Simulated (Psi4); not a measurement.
# BPH5F (SMILES [BH3-][PH2+]F) at PBE0/def2-SVPD

Aim: the vertical electron affinity of BPH5F at PBE0/def2-SVPD, from 2 runs. 

The calculation is run with Psi4 1.11.

6 further runs of the same task are left out: 3 that didn't finish, 3 set aside as unsound or not needed.

## Step 1: The structure to begin with

The species is BPH5F (8 atoms), meant as a singlet with charge 0. As SMILES, `[BH3-][PH2+]F`. The shape is that of a GFN2-xTB optimisation.

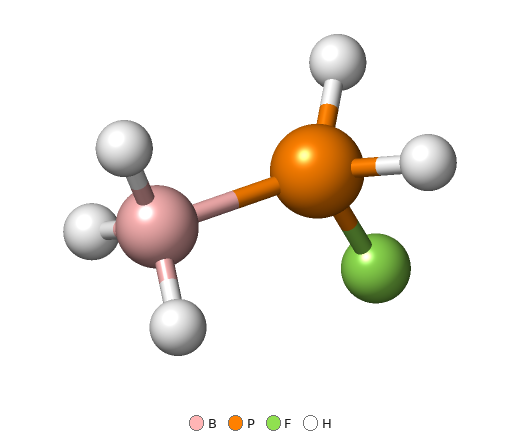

Viewed from a chosen angle; boron pink, phosphorus orange, fluorine green, hydrogen white.

## Step 2: The energy at PBE0/def2-SVPD

calc.in

```
memory 1.6 GB

molecule mol {
  B
  P 1 1.898271
  F 2 1.616609 1 111.85161
  H 1 1.189728 2 104.55192 3 60.05579
  H 1 1.189665 4 114.00334 2 113.44959
  H 1 1.187194 5 113.50339 4 -132.02789
  H 2 1.395524 3 95.08155 1 -131.31326
  H 2 1.395132 7 96.7478 3 95.73775
  symmetry c1
}

set {
  basis def2-SVPD
  puream true
  e_convergence 1e-09
  d_convergence 1e-08
  scf_type pk
  dft_radial_points 99
  dft_spherical_points 590
}

E, wfn = energy("pbe0", return_wfn=True)
oeprop(wfn, "MAYER_INDICES", "MULLIKEN_CHARGES", "DIPOLE", title="PBE0")
```

Command:

```bash
$ psi4 calc.in calc.out -n 1
```

calc.out:

```text
Psi4 1.11 release

   => Loading Basis Set <=

    Name: DEF2-SVPD
    Role: ORBITAL
    Keyword: BASIS

         ---------------------------------------------------------
                                   SCF
                              RKS Reference
                        1 Threads,   1525 MiB Core
         ---------------------------------------------------------

  ==> Geometry <==

    Molecular point group: c1
    Full point group: C1

    Geometry (in Angstrom), charge = 0, multiplicity = 1:

       Center              X                  Y                   Z               Mass
    ------------   -----------------  -----------------  -----------------  -----------------
         B           -0.000043292470     0.417946481454    -1.678609926247    11.009305360000
         P           -0.000043292470     0.417946481454     0.219661073753    30.973761998420
         F           -0.000043292470    -1.082510673934     0.821369461367    18.998403162730
         H           -0.997885369505    -0.156863147169    -1.977537666889     1.007825032230
         H            0.997678070144    -0.157935751570    -1.975619267000     1.007825032230
         H            0.000767289881     1.561643707870    -1.997020967012     1.007825032230
         H            1.044030868631     0.874232377412     1.025390284993     1.007825032230
         H           -1.041971318648     0.874779069939     1.027177805336     1.007825032230

  Running in c1 symmetry.

  Rotational constants: A =      0.67965  B =      0.22010  C =      0.18127 [cm^-1]
  Rotational constants: A =  20375.45198  B =   6598.37385  C =   5434.42361 [MHz]
  Nuclear repulsion =  113.265936715469877

  Charge       = 0
  Multiplicity = 1
  Electrons    = 34
  Nalpha       = 17
  Nbeta        = 17

  ==> Algorithm <==

  SCF Algorithm Type is PK.
  DIIS enabled.
  MOM disabled.
  Fractional occupation disabled.
  Guess Type is SAD.
  Energy threshold   = 1.00e-09
  Density threshold  = 1.00e-08
  Integral threshold = 1.00e-12

  ==> Primary Basis <==

  Basis Set: DEF2-SVPD
    Blend: DEF2-SVPD
    Number of shells: 47
    Number of basis functions: 107
    Number of Cartesian functions: 113
    Spherical Harmonics?: true
    Max angular momentum: 2

  ==> DFT Potential <==

   => LibXC <=

    Version 7.1.2

   => Composite Functional: PBE0 <=

    PBE0 Hyb-GGA Exchange-Correlation Functional

    Deriv               =              1
    GGA                 =           TRUE
    Meta                =          FALSE

    Exchange Hybrid     =           TRUE
    MP2 Hybrid          =          FALSE

   => Exchange Functionals <=

    0.7500   Perdew, Burke & Ernzerhof

   => Exact (HF) Exchange <=

    0.2500               HF

   => Correlation Functionals <=

    1.0000   Perdew, Burke & Ernzerhof

   => LibXC Density Thresholds  <==

    XC_HYB_GGA_XC_PBEH:  1.00E-15

   => Molecular Quadrature <=

    Radial Scheme          =       TREUTLER
    Pruning Scheme         =           NONE
    Nuclear Scheme         =       TREUTLER

    Blocking Scheme        =         OCTREE
    BS radius alpha        =              1
    Pruning alpha          =              1
    Radial Points          =             99
    Spherical Points       =            590
    Total Points           =         447532
    Total Blocks           =           3199
    Max Points             =            256
    Max Functions          =            106
    Weights Tolerance      =       1.00E-15

  ==> Integral Setup <==

  Using in-core PK algorithm.
   Calculation information:
      Number of atoms:                   8
      Number of AO shells:              47
      Number of primitives:             79
      Number of atomic orbitals:       113
      Number of basis functions:       107

      Integral cutoff                 1.00e-12
      Number of threads:                 1

  Performing in-core PK
  Using 33391062 doubles for integral storage.
  We computed 627362 shell quartets total.
  Whereas there are 636756 unique shell quartets.

  ==> DiskJK: Disk-Based J/K Matrices <==

    J tasked:                  Yes
    K tasked:                  Yes
    wK tasked:                  No
    Memory [MiB]:             1000
    Schwarz Cutoff:          1E-12

  Cached 11.1% of DFT collocation blocks in 0.140 [GiB].

  Minimum eigenvalue in the overlap matrix is 3.3454948561E-04.
  Reciprocal condition number of the overlap matrix is 3.9170705246E-05.
    Using symmetric orthogonalization.

  ==> Pre-Iterations <==

  SCF Guess: Superposition of Atomic Densities via on-the-fly atomic UHF (no occupation information).

   -------------------------
    Irrep   Nso     Nmo
   -------------------------
     A        107     107
   -------------------------
    Total     107     107
   -------------------------

  ==> Iterations <==

                        Total Energy        Delta E     RMS |[F,P]|

   @RKS iter SAD:  -468.25633971101706   -4.68256e+02   0.00000e+00
   @RKS iter   1:  -468.39858625895135   -1.42247e-01   5.03372e-03 ADIIS/DIIS
   @RKS iter   2:  -468.35984482849938    3.87414e-02   5.54674e-03 ADIIS/DIIS
   @RKS iter   3:  -468.57929100270474   -2.19446e-01   7.83926e-04 ADIIS/DIIS
   @RKS iter   4:  -468.58165723489373   -2.36623e-03   3.70871e-04 ADIIS/DIIS
   @RKS iter   5:  -468.58232809982042   -6.70865e-04   6.89100e-05 DIIS
   @RKS iter   6:  -468.58236079512074   -3.26953e-05   1.36538e-05 DIIS
   @RKS iter   7:  -468.58236209560647   -1.30049e-06   1.93517e-06 DIIS
   @RKS iter   8:  -468.58236212540857   -2.98021e-08   5.73222e-07 DIIS
   @RKS iter   9:  -468.58236212818895   -2.78038e-09   9.12575e-08 DIIS
   @RKS iter  10:  -468.58236212827097   -8.20251e-11   1.69624e-08 DIIS
   @RKS iter  11:  -468.58236212827455   -3.58114e-12   2.21017e-09 DIIS
  Energy and wave function converged.

  ==> Post-Iterations <==

   Electrons on quadrature grid:
      Ntotal   =   34.0000014880 ; deviation = 1.488e-06

    Orbital Energies [Eh]
    ---------------------

    Doubly Occupied:

       1A    -77.329705     2A    -24.812665     3A     -6.735878
       4A     -6.728271     5A     -4.872351     6A     -4.867377
       7A     -4.864074     8A     -1.245294     9A     -0.728912
      10A     -0.558524    11A     -0.540007    12A     -0.525831
      13A     -0.472567    14A     -0.423089    15A     -0.348622
      16A     -0.338111    17A     -0.332245

    Virtual:

      18A     -0.049293    19A      0.012706    20A      0.018620
      21A      0.031340    22A      0.073874    23A      0.098385
      24A      0.105153    25A      0.115225    26A      0.119377
      27A      0.120608    28A      0.147217    29A      0.149449
      30A      0.178670    31A      0.181266    32A      0.189545
      33A      0.217350    34A      0.230963    35A      0.238358
      36A      0.262059    37A      0.262488    38A      0.271825
      39A      0.303199    40A      0.305474    41A      0.317616
      42A      0.318268    43A      0.343763    44A      0.352714
      45A      0.353054    46A      0.368731    47A      0.397123
      48A      0.411989    49A      0.412650    50A      0.440292
      51A      0.455249    52A      0.476473    53A      0.481245
      54A      0.501144    55A      0.509823    56A      0.537692
      57A      0.641041    58A      0.643895    59A      0.651762
      60A      0.658577    61A      0.667698    62A      0.682442
      63A      0.684043    64A      0.728547    65A      0.784239
      66A      0.804920    67A      0.808906    68A      0.885299
      69A      0.889443    70A      0.895427    71A      0.942159
      72A      0.959377    73A      0.987901    74A      1.020126
      75A      1.056950    76A      1.081804    77A      1.112133
      78A      1.172599    79A      1.259783    80A      1.294073
      81A      1.514606    82A      1.570807    83A      1.580700
      84A      1.596577    85A      1.633718    86A      1.654011
      87A      1.681435    88A      1.731646    89A      1.750582
      90A      1.805871    91A      1.860921    92A      1.956266
      93A      1.957727    94A      2.007298    95A      2.196603
      96A      2.231090    97A      2.248393    98A      2.301522
      99A      2.362997   100A      2.642265   101A      2.693065
     102A      2.699362   103A      3.343692   104A      3.351902
     105A      3.366392   106A      3.376579   107A      3.537119

    Final Occupation by Irrep:
              A
    DOCC [    17 ]
    NA   [    17 ]
    NB   [    17 ]

  @RKS Final Energy:  -468.58236212827455

   => Energetics <=

    Nuclear Repulsion Energy =            113.2659367154698771
    One-Electron Energy =                -871.1110323283745629
    Two-Electron Energy =                 319.0411880407868921
    DFT Exchange-Correlation Energy =     -29.7784545561566958
    Empirical Dispersion Energy =           0.0000000000000000
    VV10 Nonlocal Energy =                  0.0000000000000000
    Total Energy =                       -468.5823621282745535

Computation Completed

Properties will be evaluated at   0.000000,   0.000000,   0.000000 [a0]

Properties computed using the SCF density matrix

 Multipole Moments:

 ------------------------------------------------------------------------------------
     Multipole            Electronic (a.u.)      Nuclear  (a.u.)        Total (a.u.)
 ------------------------------------------------------------------------------------

 L = 1.  Multiply by 2.5417464519 to convert [e a0] to [Debye]
 Dipole X            :         -0.0025379            0.0025777            0.0000398
 Dipole Y            :         -2.4160042            3.0465972            0.6305930
 Dipole Z            :          4.1991920           -3.0300212            1.1691708
 Magnitude           :                                                    1.3283854

 ------------------------------------------------------------------------------------

	total time  =         26 seconds =       0.43 minutes

Properties will be evaluated at   0.000000,   0.000000,   0.000000 [a0]

Properties computed using the PBE0 density matrix

 Multipole Moments:

 ------------------------------------------------------------------------------------
     Multipole            Electronic (a.u.)      Nuclear  (a.u.)        Total (a.u.)
 ------------------------------------------------------------------------------------

 L = 1.  Multiply by 2.5417464519 to convert [e a0] to [Debye]
 Dipole X            :         -0.0025379            0.0025777            0.0000398
 Dipole Y            :         -2.4160042            3.0465972            0.6305930
 Dipole Z            :          4.1991920           -3.0300212            1.1691708
 Magnitude           :                                                    1.3283854

 ------------------------------------------------------------------------------------
  Mulliken Charges: (a.u.)
   Center  Symbol    Alpha    Beta     Spin     Total
       1     B     2.94883  2.94883  0.00000 -0.89766
       2     P     7.40396  7.40396  0.00000  0.19208
       3     F     4.78831  4.78831  0.00000 -0.57662
       4     H     0.37714  0.37714  0.00000  0.24572
       5     H     0.37726  0.37726  0.00000  0.24549
       6     H     0.36596  0.36596  0.00000  0.26808
       7     H     0.36931  0.36931  0.00000  0.26138
       8     H     0.36924  0.36924  0.00000  0.26153

   Total alpha = 17.00000, Total beta = 17.00000, Total charge =  0.00000

  Mayer Bond Indices:

  Irrep: 1 Size: 8 x 8

                 1                   2                   3                   4                   5

    1     0.00000000000000     0.95217319312827     0.01223124436282     0.79204697584721     0.79170546365918
    2     0.95217319312827     0.00000000000000     0.74042839078608     0.11422917094987     0.11461383635525
    3     0.01223124436282     0.74042839078608     0.00000000000000     0.00004223621149     0.00003967357106
    4     0.79204697584721     0.11422917094987     0.00004223621149     0.00000000000000    -0.01218933716443
    5     0.79170546365918     0.11461383635525     0.00003967357106    -0.01218933716443     0.00000000000000
    6     0.80296090803273     0.07564746563105     0.00789653956449    -0.00865855515666    -0.00864815466123
    7     0.03428618634174     0.92332798821764     0.04541448398205     0.00704683805124    -0.00149626406413
    8     0.03436326849392     0.92337112173684     0.04549212419717    -0.00144642063954     0.00703879967804

                 6                   7                   8

    1     0.80296090803273     0.03428618634174     0.03436326849392
    2     0.07564746563105     0.92332798821764     0.92337112173684
    3     0.00789653956449     0.04541448398205     0.04549212419717
    4    -0.00865855515666     0.00704683805124    -0.00144642063954
    5    -0.00864815466123    -0.00149626406413     0.00703879967804
    6     0.00000000000000    -0.00099870244501    -0.00097846234349
    7    -0.00099870244501     0.00000000000000     0.02233209360322
    8    -0.00097846234349     0.02233209360322     0.00000000000000

  Atomic Valences:

 #  #
 Irrep: 1
      1:    3.419767239865880
      2:    3.843791166805006
      3:    0.851544692675162
      4:    0.891070908099183
      5:    0.891064017373748
      6:    0.867221038621885
      7:    1.029912623686755
      8:    1.030172524726162

    Psi4 run time: 0:00:26.65
```

Run time: 28 s. Hardware: 1 thread of AMD EPYC 7R43 (Zen 3), shared host; peak memory 0.62 GiB.

(Continued in part 2 of 2.)
